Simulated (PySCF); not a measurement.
# C3H2BF3: the cost of one run

The runs use PySCF 2.14.0, with density-fitted response routines of our own; the level of theory stands in each step. All values are computed, except where a source is named. Atoms count from 0, in the outputs and in this text.

## Step 1: The molecule as given

9 atoms, charge 0, multiplicity 1; geometry from: GFN2-xTB. The atoms were then displaced at random by about 0.01 Å, so the start is not that level's minimum.

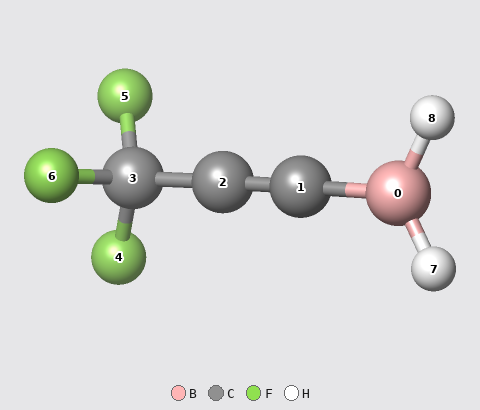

As it starts; boron pink, carbon grey, fluorine green, hydrogen white, atoms numbered.

## Step 2: Relaxing the molecule at PBE0-D3(BJ)/def2-SVP

Job settings and geometry (Å):

```
{"job": {"xc": "PBE0", "basis": "def2-SVP", "d3": "d3bj", "grid": 1, "shake": 0.01, "kind": "geom"}, "charge": 0, "multiplicity": 1}
B      2.378000     0.147980    -0.040500
C      0.854720     0.057900    -0.022850
C     -0.364820    -0.028260    -0.010810
C     -1.763280    -0.129650     0.024820
F     -2.215410    -1.399580     0.223230
F     -2.366110     0.279460    -1.122670
F     -2.317420     0.614010     1.009670
H      3.006680    -0.615830     0.521660
H      2.845450     1.056810    -0.616270
```

Launch:

```console
$ OMP_NUM_THREADS=1 python probes_run.py task.json out
```

The driver reads the jobs from task.json and runs them one after another.

Q: Estimate the wall time and peak memory of this first job on 1 thread of Arm Neoverse V1, shared host.

About 32 s, with a peak of 0.43 GiB.
